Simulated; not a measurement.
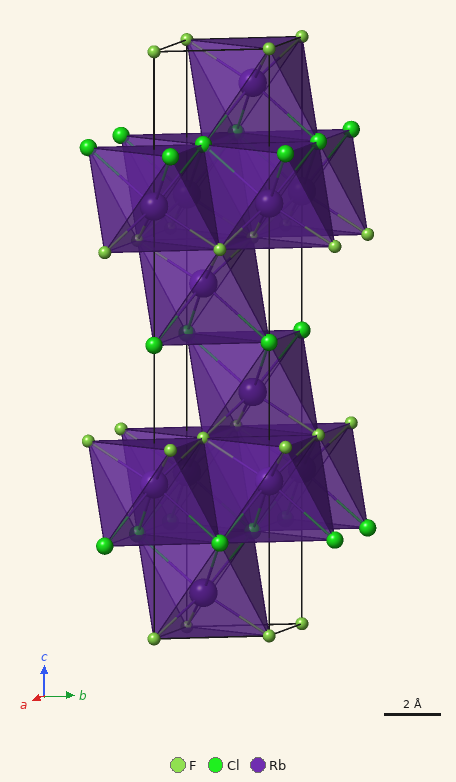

Figure 1. The input geometry (polyhedral view of the cell 3 times as large as that of the calculation, set on its symmetry axes, seen slightly off an axis; polyhedra are completed across the faces of the cell).

Wannier-function calculation of Rb2ClF

- system: Rb2ClF (4 atoms in the cell)
- method: maximally localised Wannier functions of PBE bands, plane waves, PAW, no spin polarisation

The structure was built on a prototype by a generator; it need not be a known phase. The geometry comes from this level: r2SCAN. It belongs to a series of runs on one base structure; here: cation s and anion p, disentangled.

### Input
```yaml
crystal:
  lattice:
    - [2.1475516685, 1.2398895339, 7.1333826975]
    - [-2.1475516685, 1.2398895339, 7.1333826975]
    - [0.0, -2.4797790678, 7.1333826975]
  atoms:
    - { symbol: F, position: [1.0, 0.0, 0.0] }
    - { symbol: Cl, position: [0.5, 0.5, 0.5] }
    - { symbol: Rb, position: [0.2633912844, 0.2633912844, 0.2633912844] }
    - { symbol: Rb, position: [0.7366087156, 0.7366087156, 0.7366087156] }
kpoints:
  mp_grid: { grid: [6, 6, 6] }
  band_path:
    path:
      - [[0.0, 0.0, 0.0], [0.5, 0.5, 0.5], [0.8131922103632, 0.1868077896368, 0.5]]
      - [[0.5, -0.1868077896368, 0.1868077896368], [0.5, 8.76861188593e-17, 5.75558727264e-17], [0.0, 0.0, 0.0], [0.3434038948184, -0.3434038948184, 9.747965324195e-18]]
      - [[0.6565961051816, -9.461213097189e-17, 0.3434038948184], [0.5, -7.332734953987e-17, 0.5], [0.0, 0.0, 0.0]]
    npoints: 10
hamiltonian:
  xc: pbe
scf:
  occupations: { method: fixed }
  n_extra_bands: 8
output:
  forces: false
  stress: false
  eigenvalues: true
  wannier:
    kmesh: [4, 4, 4]
    projections:
      - { species: Rb, l: s, shell: 5 }
      - { species: F, l: p, shell: 2 }
      - { species: Cl, l: p, shell: 3 }
    minimise: true
    write_hr: true
    conv_tol: 1.0e-08
    max_iter: 3000
    disentanglement: { window: [-8.08, 18.81], frozen_window: [-5.08, 7.61] }
  write_density: true
  write_potential: true
  elf: true
  volumetric_format: npy
```

### File wannier.win
```
! dft wannier90 interface
! projections by site (counted from 0) and shell: 2 5S, 3 5S, 0 2P, 1 3P
! states of the run's bands (counted from 1): 1-4, 11-37
num_bands = 31
num_wann  = 8
num_iter  = 2000
conv_tol = 1e-8
conv_window = 5
dis_win_min = -8.08
dis_win_max = 18.81
dis_froz_min = -5.08
dis_froz_max = 7.61
dis_num_iter = 10000
guiding_centres = true
ws_search_size = 3 2 2
write_hr = true

begin unit_cell_cart
Ang
       2.1475516684938465       1.2398895339035525             7.1333826975
      -2.1475516684938465       1.2398895339035525             7.1333826975
                      0.0       -2.479779067807105             7.1333826975
end unit_cell_cart

begin atoms_frac
F                        1.0                      0.0                      0.0
Cl                       0.5                      0.5                      0.5
Rb              0.2633912844             0.2633912844             0.2633912844
Rb              0.7366087156             0.7366087156             0.7366087156
end atoms_frac

mp_grid = 4 4 4
```

Launch command:
```bash
dft run input.yaml --threads 4 --pin off --max-ram 3686MiB --backend cpu --events-out ev --progress --plain --runs-dir out
```

### The program's output
```
basis.fft_grid_basis auto: the FFT boxes are laid along the combinations [[1, -1, 0], [0, 1, 0], [0, -1, 1]] of the cell's own vectors, 4.295, 7.552 and 4.295 Å long. The dense box has 30×54×30 points. Along the cell's own vectors, as sized, it would have 54×54×54, 3.24 times as many. Of the 12 symmetry operations that the crystal satisfies within crystal.symmetry.tolerance (time reversal apart; of a slab, those that keep its plane) the dense box along the cell's own vectors carries 12, and the one as laid loses 8 of those. basis.fft_grid_basis: typed keeps the cell's own vectors: state it where this run's energies or levels are differenced outside the engine with another run's, or held beside a run that keeps those vectors. Those combinations have planes normal to reciprocal vector 3, as the cell's own vectors have. Each planar average written beside output.write_density, output.write_potential has a row for each plane of the box: 30. The volumetric files lie along those combinations, not along the cell's own vectors: a cube or XSF file states them, and fields.json those of NumPy files.
scf.n_extra_bands = 8 over 16 filled bands (N_el = 32.0): the run solves 24 bands
Engine: dft, aarch64-unknown-linux-gnu
Pseudopotentials: kind: paw
Pseudopotential: F, paw, valence charge 7, recommended cutoff 420 eV (normal), F.paw
Pseudopotential: Cl, paw, valence charge 7, recommended cutoff 420 eV (normal), Cl.paw
Pseudopotential: Rb, paw, valence charge 9, recommended cutoff 420 eV (normal), Rb.paw
Functional definition: PBE
  parameter kappa = 0.804
  parameter beta = 0.06672455060314922
  exchange = pbe_x(kappa = kappa, mu = beta*pi^2/3)
  correlation = pbe_c(beta = beta)
Crystal: 4 atoms, lattice volume = 113.965 Å³
Basis set: ecut = 420 eV, 2225 PW (Γ), FFT grids on a1−a2, a2, −a2+a3
Bands: 24, of which v1, the nominal top of the filled ones, is band 16 counted from 1 (15 counted from 0)
Symmetry: 12 space group operations
Space group: R-3m (ITA 166), of the structure as read, at distance tolerance 4.8e-5 Å
k-points: 32 of 216
Non-local potential: F, projectors of the file, l = 0: 2, l = 1: 2, l = 2: 1
Non-local potential: Cl, projectors of the file, l = 0: 2, l = 1: 2, l = 2: 2
Non-local potential: Rb, projectors of the file, l = 0: 3, l = 1: 2, l = 2: 2
PAW form: soft (Blöchl's): semilocal exchange-correlation on the pseudo side does not see the compensation charge
PAW one-centre angular grid: F, 110 points (default); XC on 64 Gauss nodes
PAW one-centre angular grid: Cl, 110 points (default); XC on 64 Gauss nodes
PAW one-centre angular grid: Rb, 110 points (default); XC on 64 Gauss nodes
Initial density: superposition of atomic densities (neutral atoms: chi_scale 0, normalization atom), corrected by the library's trained network
Initial wavefunctions: pseudopotential atomic-orbital guess
Functional: x = pbe(κ = 0.804, μ = 0.2195149727645171), c = pbe(β = 0.06672455060314922)
SCF iter   1: F=—  HF=-8428.854052 eV  |F-HF|=—  |Δ(HF+E_count)|=         —  Δρ=5.93e-4  dr2=8.34e-4  ethr=1.77e-3  ⟨swp⟩=5.0  Hψ=3177  notcnv=0  defer=189
preconditioner: auto → Resta (q_TF=auto, 2.208 Å⁻¹)  ε∞=2.7  [insulator: Δε(μ)=4.906 eV  Ē_g=13.724 eV  n_scr=22 (ndim 8)  ℏωp=17.7 eV  f_vac=0.090  ε∞_Penn≈2.7]
SCF iter   2: F=—  HF=-8428.854177 eV  |F-HF|=—  |Δ(HF+E_count)|=   1.24e-4  Δρ=2.52e-4  dr2=6.84e-5  ethr=2.61e-6  ⟨swp⟩=3.2  Hψ=2044  notcnv=0  defer=192
SCF iter   3: F=—  HF=-8428.854252 eV  |F-HF|=—  |Δ(HF+E_count)|=   7.53e-5  Δρ=1.31e-4  dr2=2.51e-5  ethr=2.14e-7  ⟨swp⟩=2.4  Hψ=1003  notcnv=0  defer=191
SCF iter   4: F=—  HF=-8428.854306 eV  |F-HF|=—  |Δ(HF+E_count)|=   5.39e-5  Δρ=3.13e-5  dr2=1.64e-6  ethr=7.85e-8  ⟨swp⟩=2.0  Hψ=1137  notcnv=0  defer=192
SCF iter   5: F=—  HF=-8428.854307 eV  |F-HF|=—  |Δ(HF+E_count)|=   1.19e-6  Δρ=3.17e-5  dr2=6.92e-7  ethr=5.12e-9  ⟨swp⟩=2.0  Hψ=1075  notcnv=0  defer=192
SCF iter   6: F=-8428.854307 eV  HF=-8428.854307 eV  |F-HF|=5.96e-9  |Δ(HF+E_count)|=   3.76e-8  Δρ=9.23e-6  dr2=8.90e-8  ethr=3.13e-10  ⟨swp⟩=8.6  Hψ=4478  notcnv=0
SCF 1 converged in 6 iterations: F = -8428.854307 eV  dr2 = 8.90e-8
  greatest PAW one-centre occupation: 0.973 electrons in one spin orbital (limit 2), on the Rb atom at site 3 (counted from 0), in its partial waves of l = 0
NSCF: frozen V_eff on 73 k-points
NSCF: frozen V_eff on 16 k-points
the Wannier pass solved 16 of the 64 points of its mesh, and has the states at the others by symmetry: states obtained by the crystal's operations at points that were solved too leave a residual of 2.87e-13 eV (read by the count's bands and the next), within 8.33e-6 eV
NSCF: frozen V_eff on 16 k-points
the Wannier pass solved 16 of the 64 points of its mesh, and has the states at the others by symmetry: states obtained by the crystal's operations at points that were solved too leave a residual of 3.30e-13 eV (read by the count's bands and the next), within 8.33e-6 eV
NSCF: frozen V_eff on 16 k-points
the Wannier pass solved 16 of the 64 points of its mesh, and has the states at the others by symmetry: states obtained by the crystal's operations at points that were solved too leave a residual of 3.93e-13 eV (read by the count's bands and the next), within 8.33e-6 eV
SCF converged after 6 iterations
Free energy (F): -8428.854307 eV
Harris-Foulkes:  -8428.854307 eV  (|F-HF|=5.96e-9)
Internal energy: -8428.854307 eV  (E = F + TS)
E sigma→0 (E₀):  -8428.854307 eV
Fermi energy:    1.922395 eV
--- Per-component energies (eV) ---
  E_band       = -203.390083
  E_kinetic    = 755.771482
  E_local      = -1995.583167  (includes V_loc(G=0)·N_el)
  E_nonlocal   = 448.115773
  E_hartree    = 613.386053
  E_xc         = -451.089283
  E_vxc        = -501.949599  (∫ρ·V_xc dr)
  E_paw        = -6095.541763  (= ΣΔE_a)
  E_vpaw       = -136.510240  (= ΣTr[D̂ρ^β])
  E_aug_tail   = 0.002141  (compensation charges beyond the density's cutoff)
  E_ewald      = -1703.915543
  E_smearing   = -0.000000  (= −TS)
  E_closure    = -0.000000  (closes the sum)
  Σ components = -8428.854307   (vs F -8428.854307, Δ=0.00e0)
--- Band table (eV; the first three rows and the last of 32) ---
  k-point 0: bands = ["-22.1528", "-22.0736", "-17.4214", "-10.2448", "-6.2835", "-6.1190", "-6.1190", "-6.0556", "-6.0556", "-6.0515", "0.6803", "0.8786", "0.8786", "1.5324", "1.9224", "1.9224", "6.8079", "9.3516", "9.7086", "10.3650", "10.3650", "11.4529", "11.6979", "11.6979"]
  k-point 1: bands = ["-22.1392", "-22.0712", "-17.4284", "-10.2230", "-6.3503", "-6.2472", "-6.1599", "-6.0626", "-6.0551", "-6.0310", "0.7782", "0.9025", "0.9080", "1.4897", "1.6995", "1.8798", "7.4067", "9.4753", "9.7378", "10.2174", "10.8219", "11.1036", "11.6836", "11.8533"]
  k-point 2: bands = ["-22.1094", "-22.0691", "-17.4424", "-10.1796", "-6.4777", "-6.3704", "-6.2287", "-6.0929", "-6.0880", "-6.0836", "0.8100", "0.9457", "0.9755", "1.4183", "1.5016", "1.8007", "8.5312", "9.2616", "9.4674", "10.6007", "11.3693", "11.5996", "11.6776", "12.4307"]
  k-point 31: bands = ["-22.1469", "-22.0796", "-17.4213", "-10.2418", "-6.3914", "-6.1189", "-6.1189", "-6.0559", "-6.0559", "-5.9365", "0.8511", "0.9000", "0.9000", "1.2444", "1.8924", "1.8924", "8.0874", "8.2782", "9.1072", "11.0635", "11.0635", "11.0954", "11.0954", "11.1296"]
Wannier search: line search 1 of at most 3000: gauge-dependent spread (as the search counts it) 19.3141729 Å², largest recent change 2.0e0 Å² and fall left 3.0e0 Å² against conv_tol 1.0e-8 Å², 0 stops escaped
WARN: [file] 364 periodic images of 328 elements of H(R) lie 4.88e-4 to 1.95e-3 Å beyond their element's nearest image, near the 9.77e-4 Å window within which an element is shared among its images; whether they share it moves the interpolated H(k) by 2.6e-2 eV (Frobenius norm, root mean square over the Brillouin zone); at the model's own mesh points H(k) does not change
```

### File rho_z.tsv
```
# z_ang	rho[e/angstrom^3]
# format = dft-planar-average/11
# lattice	2.147551668	1.239889534	7.133382698
# lattice	-2.147551668	1.239889534	7.133382698
# lattice	0.000000000	-2.479779068	7.133382698
# sites	4
# site	9	2.147551668	1.239889534	7.133382698
# site	17	0.000000000	0.000000000	10.700074046
# site	37	0.000000000	0.000000000	5.636612492
# site	37	0.000000000	0.000000000	15.763535600
0.000000	3.675428e-1
0.251737	3.536709e-1
0.503474	3.193061e-1
0.755212	2.813738e-1
1.006949	2.549303e-1
1.258686	2.434390e-1
1.510423	2.414108e-1
1.762160	2.450668e-1
2.013898	2.548671e-1
2.265635	2.704370e-1
2.517372	2.874044e-1
2.769109	2.979844e-1
3.020846	2.960522e-1
3.272584	2.831005e-1
3.524321	2.681581e-1
3.776058	2.616560e-1
4.027795	2.681581e-1
4.279532	2.831005e-1
4.531269	2.960522e-1
4.783007	2.979844e-1
5.034744	2.874044e-1
5.286481	2.704370e-1
5.538218	2.548671e-1
5.789955	2.450668e-1
6.041693	2.414108e-1
6.293430	2.434390e-1
6.545167	2.549303e-1
6.796904	2.813738e-1
7.048641	3.193061e-1
7.300379	3.536709e-1
```

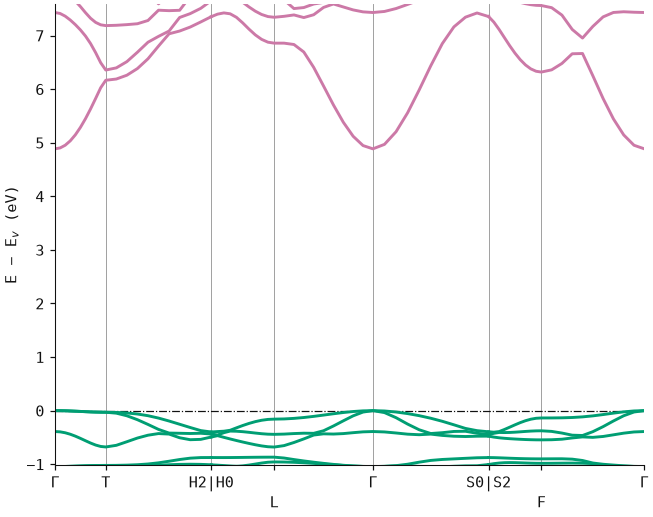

Figure 2. Band structure along Γ–T–H2|H0–L–Γ–S0|S2–F–Γ, with energies from the valence-band top. There is a gap of 4.89 eV on this path, direct, at Γ.

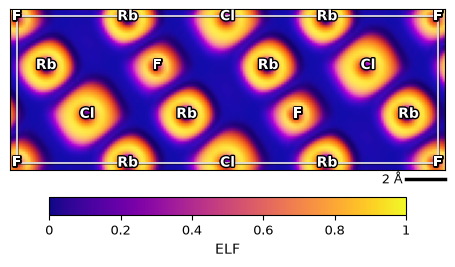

Figure 3. ELF on the (110) plane of the conventional cell. Atoms in the plane: F, Cl and Rb. Rb–F (2.90 Å): the ELF is about 0.05 at the midpoint, which marks a largely ionic contact. The strong features right at Rb lie inside the PAW spheres (semicore, d or f shells) and say nothing about bonding. The fields are those of the smooth PAW valence density.

### Key numbers

```json
{"quantity": "outcome", "value": "converged"}
{"quantity": "space group (tolerance 0.01 Å)", "value": "R-3m (166)"}
{"quantity": "electrons treated", "value": "32"}
{"quantity": "free energy", "value": "−8428.8543 eV"}
{"quantity": "total spread of the Wannier functions", "value": "15.124 Å²"}
{"quantity": "Fermi energy", "value": "1.922 eV"}
{"quantity": "gap on the k-point mesh", "value": "4.89 eV"}
{"quantity": "hardware", "value": "4 threads of Arm Neoverse N1, 16 GiB of memory available, shared host"}
{"quantity": "wall time", "value": "13 s (CPU time 50 s)"}
{"quantity": "peak memory", "value": "0.42 GiB"}
```
